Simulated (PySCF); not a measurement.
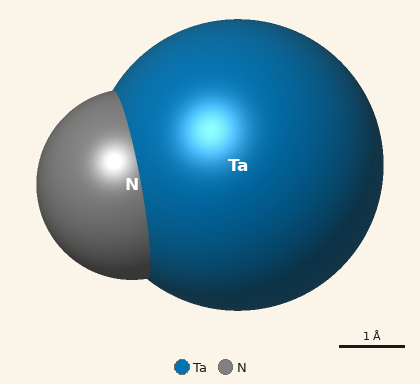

A diatomic species, drawn at its BHandHLYP/def2-TZVPPD (UKS) bond length. Charge −1, doublet. Singly occupied orbitals: δ↑. Program: PySCF 2.14.0; Ta def2-TZVPPD with ECP60, N def2-TZVPPD; scalar-relativistic core potentials.

Give the equilibrium distance, the harmonic wavenumber and the dissociation energy to ground-configuration atoms with BHandHLYP/def2-TZVPPD (UKS); CCSD(T)/def2-TZVPPD (ROHF); HF/def2-TZVPPD (ROHF); LC-wPBE/def2-TZVPPD (UKS); MP2/def2-TZVPPD (ROHF); PBE/def2-TZVPPD (UKS); SCS-MP2/def2-TZVPPD (ROHF); TPSSh/def2-TZVPPD (UKS).

The species is TaN⁻.

```tsv
level	r_e (Å)	ω_e (cm⁻¹)	D_e (eV)
BHandHLYP/def2-TZVPPD (UKS)	1.690	1095	6.73
CCSD(T)/def2-TZVPPD (ROHF)	1.726	1006	7.63
HF/def2-TZVPPD (ROHF)	1.678	1129	3.24
LC-wPBE/def2-TZVPPD (UKS)	1.683	1112	7.35
MP2/def2-TZVPPD (ROHF)	1.735	989	8.59
PBE/def2-TZVPPD (UKS)	1.716	1026	8.19
SCS-MP2/def2-TZVPPD (ROHF)	1.732	997	8.66
TPSSh/def2-TZVPPD (UKS)	1.711	1041	7.47
```
